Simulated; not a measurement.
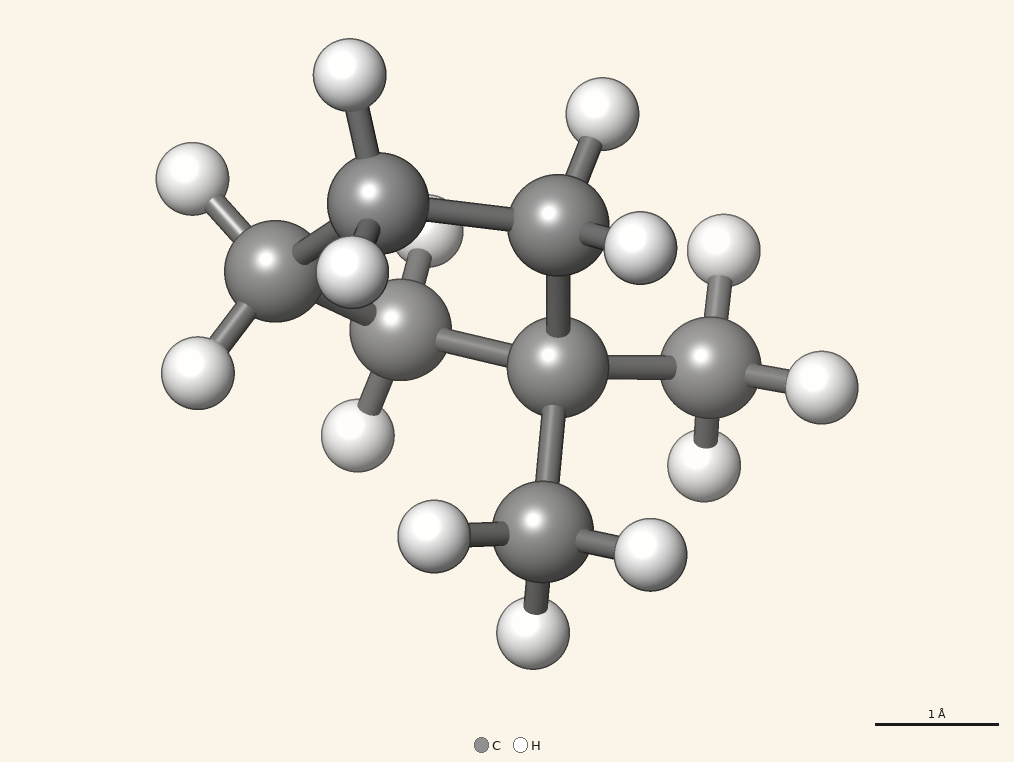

The structure as it stands in the input.

The calculation was set up as follows.

```yaml
crystal:
  periodic: [false, false, false]
  atoms:
    - {symbol: C, position_ang: [-1.191952, -1.220755, -0.099015]}
    - {symbol: C, position_ang: [-0.558367, 0.130197, 0.223713]}
    - {symbol: C, position_ang: [-1.584149, 1.031392, 0.889371]}
    - {symbol: C, position_ang: [0.699580, -0.059265, 1.080288]}
    - {symbol: C, position_ang: [1.791341, -0.515928, 0.106412]}
    - {symbol: C, position_ang: [1.358534, 0.013854, -1.279687]}
    - {symbol: C, position_ang: [0.039915, 0.757164, -1.041536]}
    - {symbol: H, position_ang: [-2.043981, -1.098341, -0.773685]}
    - {symbol: H, position_ang: [-1.552873, -1.707226, 0.811582]}
    - {symbol: H, position_ang: [-0.483458, -1.899968, -0.579316]}
    - {symbol: H, position_ang: [-1.954060, 0.589529, 1.819251]}
    - {symbol: H, position_ang: [-2.446441, 1.197723, 0.237037]}
    - {symbol: H, position_ang: [-1.151453, 2.006722, 1.129642]}
    - {symbol: H, position_ang: [0.542307, -0.758619, 1.906070]}
    - {symbol: H, position_ang: [0.970361, 0.905404, 1.522964]}
    - {symbol: H, position_ang: [1.867918, -1.605588, 0.093454]}
    - {symbol: H, position_ang: [2.773859, -0.142609, 0.401422]}
    - {symbol: H, position_ang: [1.215402, -0.813605, -1.978445]}
    - {symbol: H, position_ang: [2.112347, 0.665461, -1.725665]}
    - {symbol: H, position_ang: [-0.640661, 0.707085, -1.895977]}
    - {symbol: H, position_ang: [0.235818, 1.817383, -0.847879]}
basis:
  gaussian: {orbitals: "6-31G*"}
hamiltonian: {xc: {name: PBE}, dispersion: d3bj}
md: {timestep: 1 fs, n_steps: 20, ensemble: nvt_langevin, temperature: 1500, initial_velocities: maxwell_boltzmann, friction: 0.01, seed: 229}
```

It was started with:

```sh
dft run in.yaml --threads 2 --pin off --events-out ev --progress --plain --max-ram 20480MiB --backend cpu
```

What the program printed (its end):

```
mean field -7475.03958181 eV, -274.7026378679 hartree, gradient 1.5e-5 eV, S^2 0.000000; 1 other end points of the search recorded, 0 dependent functions left out
the calculation of the forces begins
reference -7475.03960843 eV, -274.7026388461 hartree; 28, 28 occupied and 105, 105 virtual orbitals, 1785 factors
md step    20: t =    20.00 fs  T =   837.4 K  F+E_penalty+E_count = -7475.56448500 eV  E_kin = 2.273223 eV  (49 SCF iters, 3 dispersion substeps)
Total energy: -7475.56451161 eV, -274.7219286822 hartree
Atom 0 at    -1.300085    -1.201992    -0.131771 Å, force    -0.360503     2.643053    -0.506440 eV/Å
Atom 1 at    -0.441138     0.068705     0.285953 Å, force    -1.406072     1.469853     0.361345 eV/Å
Atom 2 at    -1.470014     1.364632     0.853829 Å, force    -0.590983    -5.534885    -0.108587 eV/Å
Atom 3 at     0.850807    -0.342299     1.162896 Å, force    -0.814656     0.086069    -2.671016 eV/Å
Atom 4 at     1.982153    -0.529487    -0.019452 Å, force    -3.313374     4.183312     0.880916 eV/Å
Atom 5 at     1.290684    -0.018097    -1.392182 Å, force    -0.954103    -1.509484     2.205696 eV/Å
Atom 6 at     0.052021     0.811534    -0.970215 Å, force     2.263825    -0.373105     0.473507 eV/Å
Atom 7 at    -2.167227    -0.877369    -0.836506 Å, force     1.345340    -0.775264     0.835805 eV/Å
Atom 8 at    -1.701982    -1.570789     0.766482 Å, force    -1.294887    -0.547124     1.688085 eV/Å
Atom 9 at    -0.728846    -2.057890    -0.456964 Å, force     0.621794    -0.247832    -1.011421 eV/Å
Atom 10 at    -2.189267     0.917870     1.617265 Å, force     0.516677     0.722011    -0.688530 eV/Å
Atom 11 at    -1.988077     1.655505    -0.061614 Å, force    -0.302993     0.424249     0.110250 eV/Å
Atom 12 at    -0.857053     2.083050     1.283521 Å, force     1.284605     1.813121     0.840324 eV/Å
Atom 13 at     0.683207    -1.329353     1.651427 Å, force     0.029353     0.604373     0.226073 eV/Å
Atom 14 at     1.038543     0.486554     1.866449 Å, force     0.387997    -0.333586     0.074795 eV/Å
Atom 15 at     2.133220    -1.505804    -0.155600 Å, force     1.155252    -4.437118    -0.247673 eV/Å
Atom 16 at     2.881233    -0.012472     0.306096 Å, force     0.476831     0.286626    -0.377953 eV/Å
Atom 17 at     0.780871    -0.859271    -1.933545 Å, force     0.485315    -0.245665     0.664765 eV/Å
Atom 18 at     2.094744     0.155552    -2.044598 Å, force     1.147550     1.736405    -1.411295 eV/Å
Atom 19 at    -0.679538     0.730973    -1.715941 Å, force    -1.512865    -0.179338    -1.540864 eV/Å
Atom 20 at     0.116000     1.892609    -0.799742 Å, force     0.835897     0.214330     0.202216 eV/Å
Dipole moment:     0.011101    -0.054017    -0.005087 e Å
```

Self-consistency was reached.

Time and hardware: the calculation behind this (21 atoms in its input) took 74 s of wall time on 2 threads of AMD EPYC 7R13. The host was shared, so the time is rough. The program was a development build.
